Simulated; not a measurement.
# interstitial F in Tl: molecular dynamics, part 2 of 3

Aim: see whether the interstitial stays in its void or moves on. The start is relaxed first. Runs: 210 steps of 3 fs under a Langevin thermostat at 1200 K; 200 steps of 3 fs under a Nosé-Hoover thermostat at 1680 K. The host cell (hcp) has 12 atoms; the extra atom is the last.

DFT PBE, plane waves, PAW, scalar-relativistic, no spin polarisation.

**6. What the atoms did**

The trajectory, every 16 steps (energies from step 0); msd is the mean square displacement from the start, the centre of mass held:

```csv
time (fs),T (K),potential energy change (meV/atom),msd F (Å²),msd Tl (Å²)
0.0,1108,0.0,0.000,0.000
48.0,958,52.5,0.373,0.029
96.0,1152,75.5,0.080,0.083
144.0,721,119.1,0.023,0.147
192.0,934,138.4,0.362,0.181
240.0,1147,133.0,0.716,0.176
288.0,945,130.8,0.217,0.163
336.0,851,130.2,0.316,0.130
384.0,1160,114.5,0.113,0.097
432.0,880,154.7,0.553,0.094
480.0,1530,98.3,0.217,0.064
528.0,1199,77.7,0.070,0.065
576.0,1323,111.0,0.382,0.107
624.0,1338,112.1,0.392,0.156
630.0,1279,111.1,0.321,0.162
```

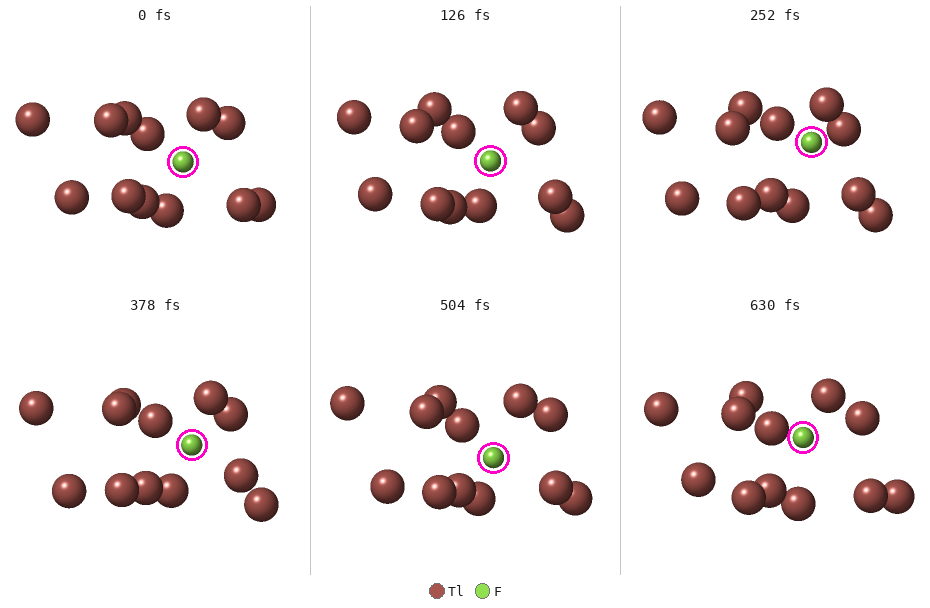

Six frames of the run, seen from a free direction. Each atom of the cell is drawn once, at one copy chosen for all pictures, so bonds across the cell's faces may be missing. Atoms are followed across the cell's faces. Sticks are the contacts of the first frame, kept unless stretched by 40 %.

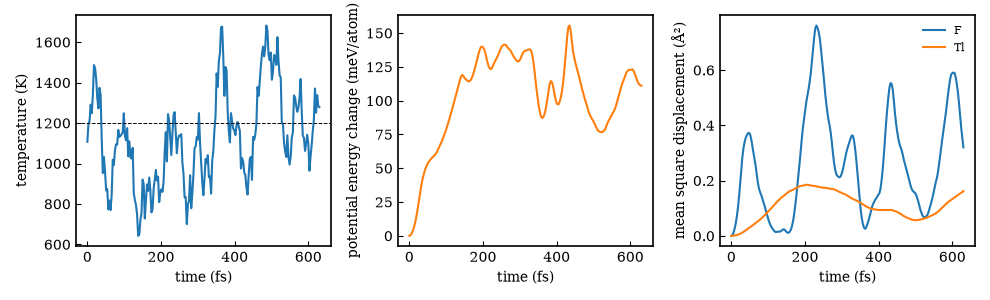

Time series of the run, each on its own scale. The dashed line is the set temperature.

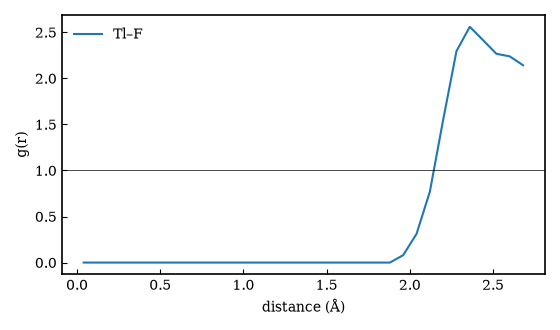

Pair distribution functions over the second half of the run, in bins of 0.08 Å, lightly smoothed, out to 2.8 Å.

First peaks of g(r) (not always the tallest), and, where a minimum follows, the mean number of second-named atoms round a first-named one up to the next minimum:

```csv
pair,peak (Å),height,minimum (Å),neighbours
Tl–F,2.36,2.6,-,-
```

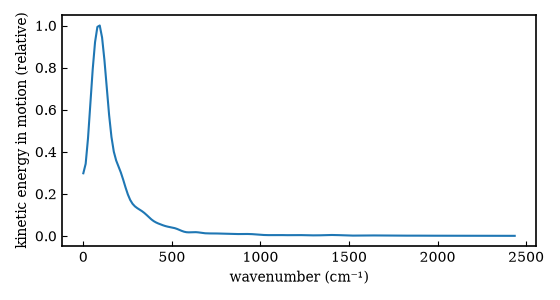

Power spectrum of the mass-weighted velocities; a run of 630 fs resolves no finer than about 110 cm⁻¹.

Maxima of the velocity power spectrum (cm⁻¹, relative height; resolution about 110 cm⁻¹): 90 (100).

**7. Positions and forces**

Positions (Å) and forces (eV/Å):

```xyz
13
Lattice="6.920 0.000 0.000 -5.190 8.989 0.000 0.000 0.000 5.533" Properties=species:S:1:pos:R:3:forces:R:3 pbc="T T T" time_fs=78.0 T=1095 dE=0.8315
Tl    0.137   -0.035   -0.293   -0.415    0.364    0.417
Tl    0.166    1.870    2.566   -0.412    0.188    0.199
Tl   -1.728    2.908   -0.060   -0.145    0.131   -0.050
Tl   -1.702    5.131    3.066    0.028   -0.744   -0.508
Tl   -3.382    6.320   -0.265    0.157   -0.217    0.732
Tl   -3.517    8.030    2.609   -0.378   -0.408   -0.654
Tl    3.563    0.148   -0.253   -0.128   -0.095    1.149
Tl    3.538    1.549    2.687    0.136    1.166   -0.514
Tl    1.485    3.111    0.011    0.333   -0.216   -0.117
Tl    1.608    5.035    3.085   -0.136   -0.002   -0.255
Tl    0.145    6.127    0.234   -0.227    0.021    0.371
Tl   -0.203    7.827    2.937    0.809   -0.028   -0.599
F     3.236    4.320    1.441    0.377   -0.160   -0.171
13
Lattice="6.920 0.000 0.000 -5.190 8.989 0.000 0.000 0.000 5.533" Properties=species:S:1:pos:R:3:forces:R:3 pbc="T T T" time_fs=156.0 T=728 dE=1.4960
Tl    0.067   -0.056   -0.381   -0.335    0.276    0.522
Tl    0.178    1.726    2.736   -0.537    0.910   -0.203
Tl   -1.976    3.061   -0.076    0.698   -0.857   -0.083
Tl   -1.598    5.019    3.331   -0.295   -0.248   -1.073
Tl   -3.438    6.249   -0.209   -0.216    0.032    0.390
Tl   -3.489    8.202    2.403   -0.377   -1.285   -0.110
Tl    3.417    0.230   -0.254   -0.100   -0.088    0.584
Tl    3.736    1.437    2.626    0.284    1.416   -0.292
Tl    1.353    3.243    0.216   -0.099   -0.287    0.152
Tl    1.501    4.852    3.178    0.482    0.147   -0.572
Tl    0.020    6.376    0.310    0.106   -0.578   -0.167
Tl   -0.251    7.705    2.859    0.756    0.108    0.260
F     3.508    3.964    1.468   -0.367    0.454    0.592
13
Lattice="6.920 0.000 0.000 -5.190 8.989 0.000 0.000 0.000 5.533" Properties=species:S:1:pos:R:3:forces:R:3 pbc="T T T" time_fs=237.0 T=1254 dE=1.7079
Tl    0.184   -0.042   -0.314   -0.154    0.363    0.676
Tl   -0.075    1.704    2.919    0.470    1.036   -0.699
Tl   -1.955    2.940   -0.035    0.602    0.164    0.247
Tl   -1.672    5.046    3.337   -0.091    0.058   -0.590
Tl   -3.661    6.076    0.108    0.737    0.002    0.145
Tl   -3.613    8.087    2.387    0.378   -0.277    0.347
Tl    3.418    0.317   -0.301   -0.289   -0.636    0.679
Tl    3.854    1.483    2.631   -0.225   -0.926   -0.284
Tl    1.570    3.322    0.231   -0.532   -0.746    0.310
Tl    1.627    4.962    3.252   -0.266   -0.082   -0.796
Tl    0.051    6.447    0.160   -0.540   -0.478    0.565
Tl    0.014    7.645    2.875   -0.045    0.432   -0.254
F     3.358    3.582    2.177   -0.045    1.089   -0.346
13
Lattice="6.920 0.000 0.000 -5.190 8.989 0.000 0.000 0.000 5.533" Properties=species:S:1:pos:R:3:forces:R:3 pbc="T T T" time_fs=315.0 T=843 dE=1.7806
Tl    0.335    0.026   -0.238   -0.482    0.105    0.650
Tl   -0.271    1.681    2.948    0.703    0.736   -0.531
Tl   -1.922    2.779    0.152    0.971   -0.243   -1.047
Tl   -1.609    5.102    3.093    0.711    0.300    1.514
Tl   -3.658    5.975    0.248    0.173    0.885   -1.567
Tl   -3.717    7.845    2.512    0.580    0.332    0.451
Tl    3.353    0.124   -0.247    0.332   -0.328    0.325
Tl    3.653    1.701    2.687   -1.008   -0.179    0.186
Tl    1.591    3.263    0.354   -0.519   -0.581   -0.015
Tl    1.529    4.973    3.196    0.369   -0.683   -0.296
Tl   -0.012    6.346    0.140   -0.416   -0.189    0.423
Tl    0.076    7.699    2.845   -0.433    0.813   -0.154
F     3.911    4.296    1.630   -0.980   -0.967    0.061
13
Lattice="6.920 0.000 0.000 -5.190 8.989 0.000 0.000 0.000 5.533" Properties=species:S:1:pos:R:3:forces:R:3 pbc="T T T" time_fs=393.0 T=1208 dE=1.3861
Tl    0.255   -0.033   -0.231   -0.769    0.221    0.607
Tl   -0.093    1.751    2.625   -0.363   -0.035    0.678
Tl   -1.696    2.756    0.137   -0.088    0.092   -0.588
Tl   -1.564    5.029    3.063   -0.711   -0.183   -0.390
Tl   -3.446    6.080    0.017    0.135   -0.211    0.101
Tl   -3.703    7.801    2.756    0.254   -0.364   -0.640
Tl    3.309    0.092   -0.270    0.563   -0.175    1.131
Tl    3.266    1.723    2.842    0.197   -0.747    0.269
Tl    1.583    3.144    0.560   -1.128   -0.237   -2.083
Tl    1.436    4.891    3.159    0.506    0.091    0.207
Tl   -0.045    6.124    0.053   -0.050    0.239    0.997
Tl   -0.055    7.951    2.908   -0.056    0.051   -0.593
F     3.333    3.770    1.766    1.511    1.257    0.305
13
Lattice="6.920 0.000 0.000 -5.190 8.989 0.000 0.000 0.000 5.533" Properties=species:S:1:pos:R:3:forces:R:3 pbc="T T T" time_fs=474.0 T=1541 dE=1.3475
Tl    0.045   -0.056   -0.266   -0.539   -0.045    0.381
Tl   -0.188    1.958    2.461   -0.246   -0.614    1.181
Tl   -1.593    2.790   -0.009   -0.903   -0.015   -0.497
Tl   -1.566    4.866    3.182   -0.403    0.112   -0.612
Tl   -3.568    6.117   -0.018    0.022    0.510   -0.630
Tl   -3.595    7.808    2.684   -0.367   -0.365   -0.391
Tl    3.179    0.211   -0.157    0.493   -0.550    1.461
Tl    3.144    1.532    2.886    0.046    1.417   -0.916
Tl    1.544    2.976    0.306    0.733    0.252   -0.781
Tl    1.584    4.775    3.081    0.079    0.221    0.138
Tl   -0.134    5.910    0.110    0.171    0.581    0.946
Tl   -0.226    8.070    3.035    0.580   -0.696   -0.653
F     3.468    4.443    1.522    0.334   -0.806    0.374
13
Lattice="6.920 0.000 0.000 -5.190 8.989 0.000 0.000 0.000 5.533" Properties=species:S:1:pos:R:3:forces:R:3 pbc="T T T" time_fs=552.0 T=1031 dE=1.1785
Tl   -0.210    0.189   -0.339   -0.301   -0.669    0.500
Tl   -0.387    2.159    2.540    0.324   -0.409   -0.356
Tl   -1.857    2.793   -0.289   -0.103   -0.215    0.377
Tl   -1.768    4.880    3.198   -0.190    0.853   -0.541
Tl   -3.754    6.131   -0.019    0.227   -0.263   -0.176
Tl   -3.680    7.651    2.551   -0.170    0.131    0.433
Tl    2.921    0.105    0.015    1.032   -1.243   -0.400
Tl    3.071    1.499    2.654    0.057    0.015    0.991
Tl    1.634    2.688    0.034   -0.827    1.269   -0.628
Tl    1.597    4.857    3.083   -0.063   -0.105   -0.105
Tl   -0.045    5.772    0.403   -0.284    0.218    0.092
Tl   -0.153    7.982    3.024   -0.086   -0.439   -0.512
F     3.420    3.528    1.410    0.384    0.858    0.325
13
Lattice="6.920 0.000 0.000 -5.190 8.989 0.000 0.000 0.000 5.533" Properties=species:S:1:pos:R:3:forces:R:3 pbc="T T T" time_fs=630.0 T=1279 dE=1.4441
Tl   -0.313    0.323   -0.493   -0.800   -0.484    0.177
Tl   -0.434    2.268    2.395    0.059   -0.178   -0.044
Tl   -2.218    2.913   -0.319    0.265   -0.200    0.427
Tl   -1.745    5.125    3.280    0.004   -0.123   -0.138
Tl   -3.857    6.326   -0.063   -0.150   -0.887    0.057
Tl   -3.510    7.564    2.568   -0.433    0.415    0.503
Tl    2.790   -0.117   -0.009    1.548   -0.306   -0.288
Tl    2.959    1.529    2.650    0.272    0.237    0.160
Tl    1.663    2.578   -0.133   -0.562    1.393    0.092
Tl    1.525    4.981    3.233    0.020   -0.553   -0.365
Tl    0.027    5.611    0.490   -0.357    0.009   -0.053
Tl   -0.101    7.723    2.845    0.140    0.783   -0.194
F     3.451    4.088    1.891   -0.005   -0.105   -0.336
```

On run 1: Against a set 1200 K the second half averages 1234 K with a spread of 217 K (in equilibrium 13 atoms would scatter by about 272 K, over a far longer run). The farthest move is 0.87 Å against a mean nearest distance of 2.7 Å: a large displacement, and the run is too short to tell whether atoms leave their places. The interstitial F13 strays up to 0.88 Å from where this run began and ends 0.57 Å from it (the host's drift taken out), so it has kept its site.

**8. Run 2**

200 steps of 3 fs under a Nosé-Hoover thermostat at 1680 K, starting from the last frame of an earlier run, with new velocities.

input.yaml reads:

```yaml
accuracy: low
crystal:
  lattice:
    - [6.92, 0.0, 0.0]
    - [-5.19, 8.989344, 0.0]
    - [0.0, 0.0, 5.53254]
  atoms:
    - { symbol: Tl, position: [-0.01824862, 0.03594226, -0.0891126] }
    - { symbol: Tl, position: [0.12648279, 0.25235366, 0.43293442] }
    - { symbol: Tl, position: [-0.07755128, 0.32403563, -0.05773111] }
    - { symbol: Tl, position: [0.17548698, 0.57015283, 0.5928011] }
    - { symbol: Tl, position: [-0.02964276, 0.70369756, -0.01145679] }
    - { symbol: Tl, position: [0.12379877, 0.84138623, 0.46409236] }
    - { symbol: Tl, position: [0.39335322, -0.01304083, -0.0017146] }
    - { symbol: Tl, position: [0.55524582, 0.17008812, 0.47899989] }
    - { symbol: Tl, position: [0.4554423, 0.2868263, -0.02407121] }
    - { symbol: Tl, position: [0.63590383, 0.55407847, 0.58430591] }
    - { symbol: Tl, position: [0.47207377, 0.62421363, 0.08851592] }
    - { symbol: Tl, position: [0.62972065, 0.8591677, 0.51430236] }
    - { symbol: F, position: [0.83982809, 0.45480181, 0.34181744] }
basis:
  ecutwfc: 420.0
kpoints:
  mp_grid: { grid: [3, 2, 3] }
hamiltonian:
  xc: pbe
scf:
  occupations: { method: fermi_dirac, width: 0.1 }
  lower_state_search: "off"
  max_iter: 92
md:
  timestep: 3.0
  n_steps: 200
  ensemble: nvt_nose_hoover
  temperature: 1680.0
  initial_velocities: maxwell_boltzmann
  seed: 862360
  nose_hoover: { tau: 5.0, chain_length: 1 }
```

Started as:

```sh
dft run input.yaml --threads 4 --pin off --max-ram 10240MiB --backend cpu --events-out ev --progress --plain --runs-dir out
```

The log of the run, shortened:

```text
Warning: md: disabling space-group detection — thermal motion breaks the input geometry's symmetry, so no spatial operation reduces the k-mesh or symmetrises the density; time reversal is kept, so that k and −k are solved as one point where they differ and the mesh holds both, and exact [...]
Warning: RAYON_NUM_THREADS=4 ignored (pool sized by the plan → 4); use --threads N
[...]
Pseudopotentials: kind: paw
Pseudopotential: Tl, paw, valence charge 13, recommended cutoff 420 eV (normal), Tl.paw
Pseudopotential: F, paw, valence charge 7, recommended cutoff 420 eV (normal), F.paw
[...]
md step    18: t =    54.00 fs  T =  1671.2 K  F+E_penalty+E_count = -138134.85708555 eV  E_kin = 2.592177 eV  conserved = -138133.40136621 eV  (4 SCF iters)
[...]
md step    27: t =    81.00 fs  T =  1695.9 K  F+E_penalty+E_count = -138134.85695894 eV  E_kin = 2.630499 eV  conserved = -138133.40134433 eV  (5 SCF iters)
[...]
md step    36: t =   108.00 fs  T =  1696.0 K  F+E_penalty+E_count = -138135.34336383 eV  E_kin = 2.630708 eV  conserved = -138133.40205794 eV  (5 SCF iters)
md step    37: t =   111.00 fs  T =  1687.4 K  F+E_penalty+E_count = -138135.39673874 eV  E_kin = 2.617370 eV  conserved = -138133.40194295 eV  (4 SCF iters)
```

**9. The log goes on: dynamics from the last frame of the run before**

Output, continued, shortened:

```text
md step    38: t =   114.00 fs  T =  1675.1 K  F+E_penalty+E_count = -138135.45189162 eV  E_kin = 2.598276 eV  conserved = -138133.40178196 eV  (4 SCF iters)
[...]
md step    57: t =   171.00 fs  T =  1674.2 K  F+E_penalty+E_count = -138136.30923307 eV  E_kin = 2.596943 eV  conserved = -138133.40367389 eV  (5 SCF iters)
[...]
  atom   4  Tl     0.00109062     0.31513466    -0.50663364
  atom   5  Tl    -2.07881717    -2.71098166     0.55117291
  atom   6  Tl    -0.41465049    -0.12452143    -0.44829569
  atom   7  Tl    -0.09626925     1.77159096     0.11472591
  atom   8  Tl     0.34324188     1.15442019    -0.75790659
[...]
--- MD trajectory: 200 steps, t = 0.0 → 600.0 fs ---
  final state: T = 1524.3 K   F+E_penalty+E_count = -138134.37280620 eV   E_kin = 2.364372 eV
  conserved energy: peak-to-peak 7.462e-3 eV (5.740e-4 eV/atom) over 600.0 fs
```

Run time: 25 min. Hardware: 4 threads of Arm Neoverse V1, shared host; peak memory 1.1 GiB.

**10. Frames and traces**

The trajectory, every 15 steps (energies from step 0); msd is the mean square displacement from the start, the centre of mass held:

```csv
time (fs),T (K),potential energy change (meV/atom),conserved energy change (meV/atom),msd F (Å²),msd Tl (Å²)
0.0,1680,0.0,0.00,0.000,0.000
45.0,1692,76.6,0.09,0.067,0.040
90.0,1684,77.1,0.08,0.151,0.135
135.0,1672,-1.3,0.02,0.371,0.244
180.0,1682,-0.5,0.09,0.120,0.374
225.0,1627,72.8,0.07,0.470,0.533
270.0,1644,149.6,0.35,2.275,0.666
315.0,1522,104.7,-0.02,3.477,0.757
360.0,1552,87.0,0.07,4.975,0.826
405.0,1571,73.1,0.08,5.533,0.899
450.0,1622,77.2,0.17,4.877,0.956
495.0,1612,74.1,0.05,5.953,1.016
540.0,1638,76.8,0.02,8.568,1.042
585.0,1674,105.1,0.06,11.523,1.054
600.0,1524,125.8,0.10,12.012,1.054
```

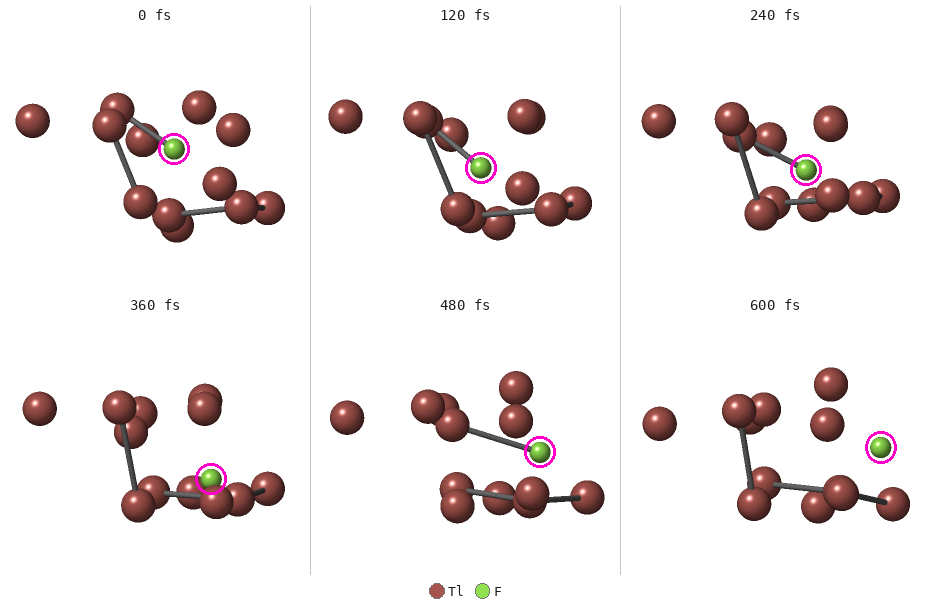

Six frames of the run, seen from a free direction. Each atom of the cell is drawn once, at one copy chosen for all pictures, so bonds across the cell's faces may be missing. Atoms are followed across the cell's faces. Sticks are the contacts of the first frame, kept unless stretched by 40 %.

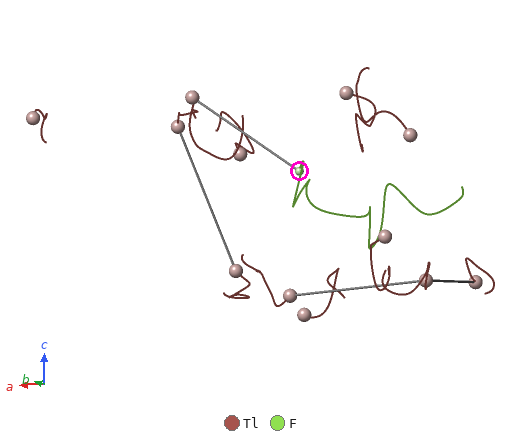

The track of every atom over the whole run, drawn from its starting place (pale balls).

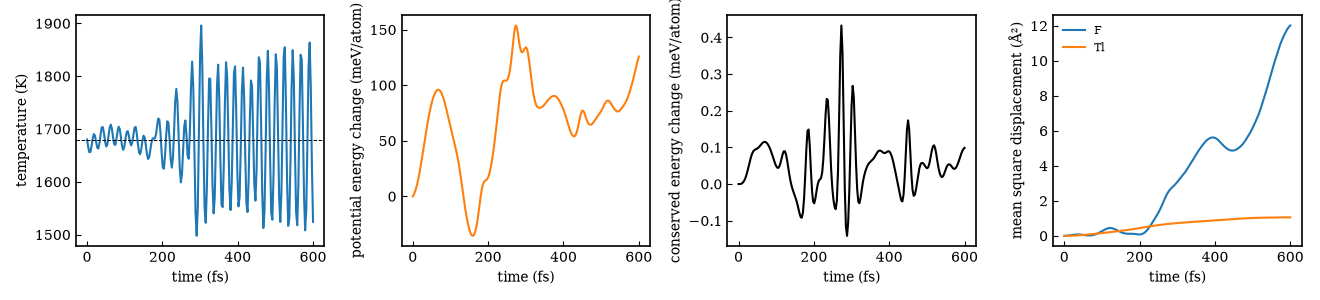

Traces against time; each panel has its own scale. The dashed line is the set temperature.

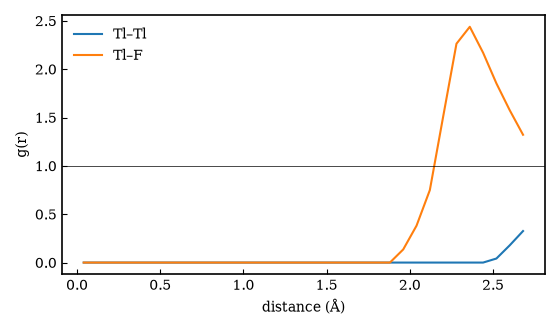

Pair distribution functions over the second half of the run, in bins of 0.08 Å, lightly smoothed, out to 2.8 Å.

First peaks of g(r) (not always the tallest), and, where a minimum follows, the mean number of second-named atoms round a first-named one up to the next minimum:

```csv
pair,peak (Å),height,minimum (Å),neighbours
Tl–F,2.36,2.4,-,-
```

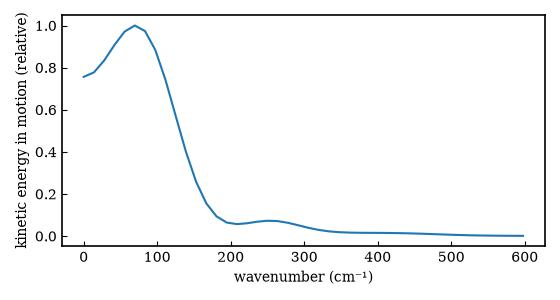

Power spectrum of the mass-weighted velocities; a run of 600 fs resolves no finer than about 110 cm⁻¹.

Maxima of the velocity power spectrum (cm⁻¹, relative height; resolution about 110 cm⁻¹): 70 (100).

[end of part 2 of 3]
